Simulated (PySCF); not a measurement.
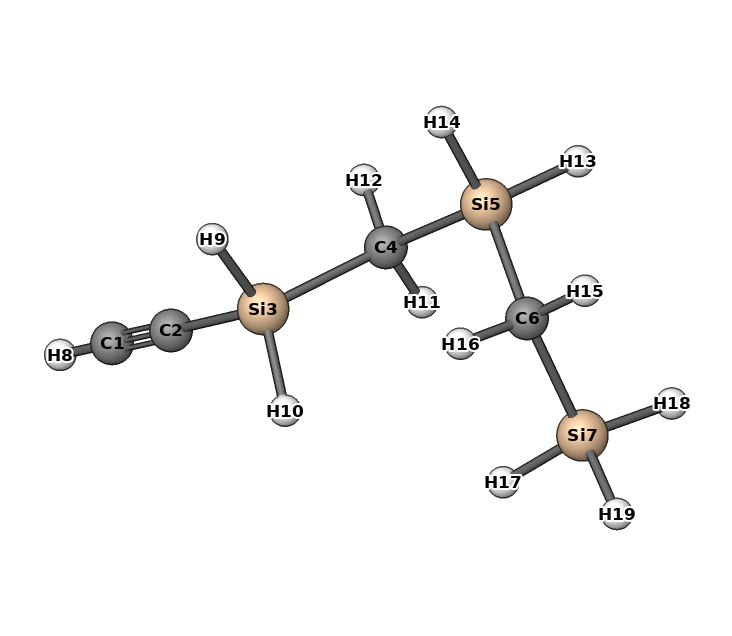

The questions are on ESP-fitted charges. The computed structure is the end point of a GFN2-xTB optimisation. No frequency run is at hand to confirm it as a minimum. Properties computed with PBE0/pcSseg-1, gas phase (PySCF 2.14.0).

Give the ESP-fitted charges atom by atom.

```json
{"atom": "C1", "value (e)": "−0.28"}
{"atom": "C2", "value (e)": "−0.28"}
{"atom": "Si3", "value (e)": "0.65"}
{"atom": "C4", "value (e)": "−0.51"}
{"atom": "Si5", "value (e)": "0.43"}
{"atom": "C6", "value (e)": "−0.44"}
{"atom": "Si7", "value (e)": "0.44"}
{"atom": "H8", "value (e)": "0.29"}
{"atom": "H9", "value (e)": "−0.13"}
{"atom": "H10", "value (e)": "−0.12"}
{"atom": "H11", "value (e)": "0.14"}
{"atom": "H12", "value (e)": "0.15"}
{"atom": "H13", "value (e)": "−0.11"}
{"atom": "H14", "value (e)": "−0.12"}
{"atom": "H15", "value (e)": "0.13"}
{"atom": "H16", "value (e)": "0.10"}
{"atom": "H17", "value (e)": "−0.11"}
{"atom": "H18", "value (e)": "−0.11"}
{"atom": "H19", "value (e)": "−0.12"}
```

The geometry is semi-empirical. Around Si such bond lengths and angles can be off by a tenth of an ångström or more and by several degrees, and values that hang on the shape move with them.

The PBE0/pcSseg-1 NMR shielding run behind this (19 atoms in its input) took 38 s of wall time on one thread of Arm Neoverse V1, with a peak memory of 0.84 GiB. The host was shared with other jobs.
